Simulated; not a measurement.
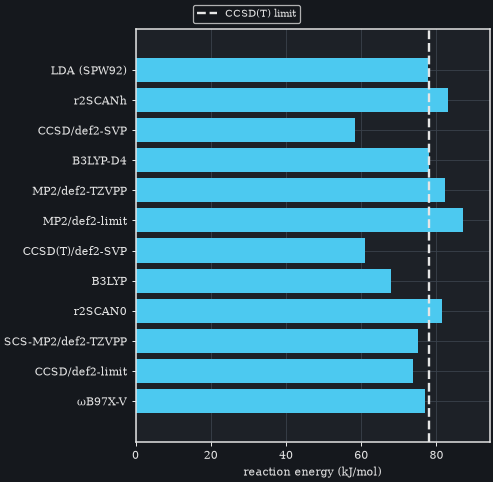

Electronic reaction energy of SiHSClF₂ (F[Si](F)(S)Cl) + H₂ ([H][H]) → SiH₂SF₂ (F[SiH](F)S) + HCl (Cl) (SMILES in brackets) at several levels (functionals in def2-TZVPP unless a basis is named), isolated molecules at PBE0-D4 triple-zeta geometries, minima by their frequencies, no zero-point or thermal terms. The line is frozen-core CCSD(T) at the basis limit (MP2 extrapolated from triple and quadruple zeta, plus CCSD(T) less MP2 in a smaller set). No dispersion term is added to r2SCANh, B3LYP and r2SCAN0. The distance of CCSD/def2-SVP, MP2/def2-TZVPP, CCSD(T)/def2-SVP and SCS-MP2/def2-TZVPP to the limit includes basis error. The limit lies 5.0 kJ/mol from CCSD(T)/def2-TZVPP, so the line itself is uncertain by a part of that.

**What do zero-point energy and temperature add?**

Zero-point change 8.7 kJ/mol; at 298.15 K and 1 bar the CCSD(T) limit plus thermal terms gives an enthalpy of reaction of 83.8 and a free energy of 75.6 kJ/mol (harmonic PBE0-D4 modes, ideal gas).

**Give the values.**

| level | kJ/mol | less CCSD(T) limit |
| --- | --- | --- |
| LDA (SPW92) | 77.7 | −0.2 |
| r2SCANh | 83.2 | 5.2 |
| CCSD/def2-SVP | 58.4 | −19.6 |
| B3LYP-D4 | 78.0 | 0.1 |
| MP2/def2-TZVPP | 82.1 | 4.2 |
| MP2/def2-limit | 87.1 | 9.2 |
| CCSD(T)/def2-SVP | 61.0 | −17.0 |
| B3LYP | 67.9 | −10.1 |
| r2SCAN0 | 81.3 | 3.4 |
| SCS-MP2/def2-TZVPP | 75.0 | −3.0 |
| CCSD/def2-limit | 73.9 | −4.1 |
| ωB97X-V | 76.9 | −1.0 |
| CCSD(T) limit | 77.9 | 0.0 |
